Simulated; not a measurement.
# Layer-resolved density of states of 1T-MnO₂ monolayer

The density of states of 1T-MnO₂ monolayer, projected onto the atoms of each layer (PBE+U-D3(BJ), 18 × 18 k-points in the plane). Symbols along the top name the layers, the dashed line is the valence edge. The brightest or darkest 1 % of values share one colour.

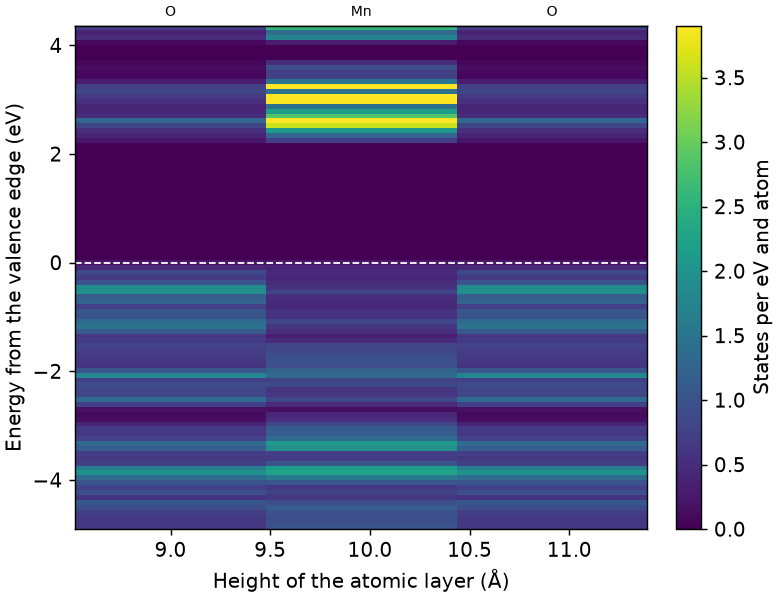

On this mesh of k-points the gap is 2.23 eV, and no layer has states in it. In the top 1 eV of the valence band the O layers at 9.0 and 10.9 Å have the most states per atom (1.01 per eV), in the lowest 1 eV of the conduction band the Mn layer at 10.0 Å (2.68). Only some of the empty bands were computed, so the map stops below the last of them and may lack states near its top. The sheet is a model: the run doesn't tell whether it can be made.

Measured cost: 22 s on 2 threads of Intel Xeon 6975P-C (Granite Rapids), shared host (SCF, bands and DOS, PBE+U-D3(BJ), spin-polarised, MnO2, 3 atoms, k-mesh 18×18×1, cutoff 420 eV).
